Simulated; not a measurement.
# ZrN/PtO₂/ZrB₂, plane by plane

A film of PtO₂ between ZrN and ZrB₂, with empty space beyond the electrodes. The picture shows the structure after relaxing the atoms with PBE with D3(BJ) dispersion.

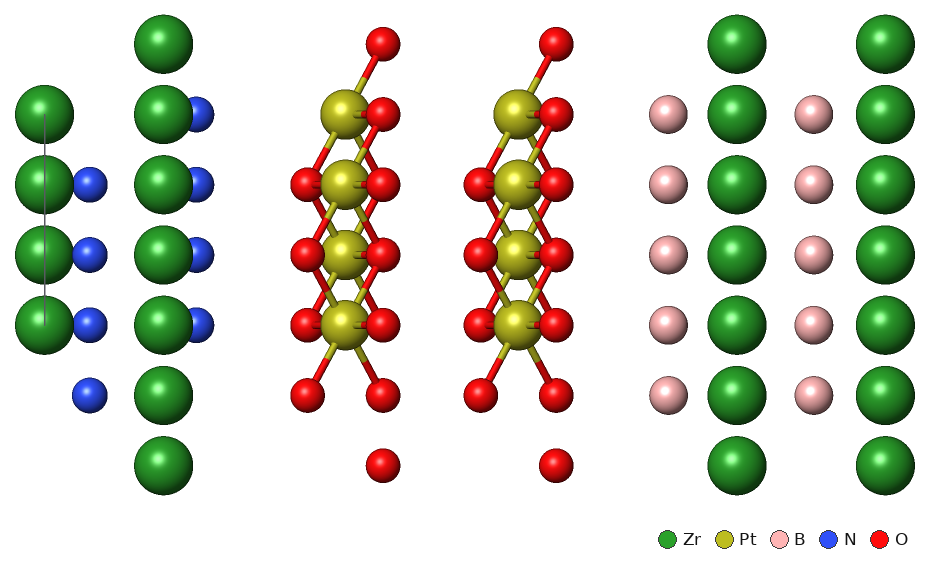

Left to right the picture shows four planes of ZrN, six planes that each hold Pt or O, and four planes of ZrB₂. From its first to its last plane the PtO₂ film measures 5.76 Å. Next to it the electrodes' nearest planes stand 2.57 Å away on the left and 2.60 Å on the right. To share one net in the plane, the materials are stretched (+) or compressed (−) along the interface: PtO₂ by +4.3 % and ZrB₂ by +2.3 %.

| plane | atoms | distance to the next (Å) |
| --- | --- | --- |
| 1 | 1 Zr | 1.05 |
| 2 | 1 N | 1.71 |
| 3 | 1 Zr | 0.76 |
| 4 | 1 N | 2.57 |
| 5 | 1 O | 0.88 |
| 6 | 1 Pt | 0.87 |
| 7 | 1 O | 2.26 |
| 8 | 1 O | 0.87 |
| 9 | 1 Pt | 0.87 |
| 10 | 1 O | 2.60 |
| 11 | 2 B | 1.59 |
| 12 | 1 Zr | 1.78 |
| 13 | 2 B | 1.66 |
| 14 | 1 Zr |  |

Cost of the run (relaxation of atoms, PBE+D3(BJ), Zr2B2PtNO2, 16 atoms, k-mesh 8×8×1, cutoff 420 eV): 81 s of wall time on 4 threads of Arm Neoverse V1, shared host.
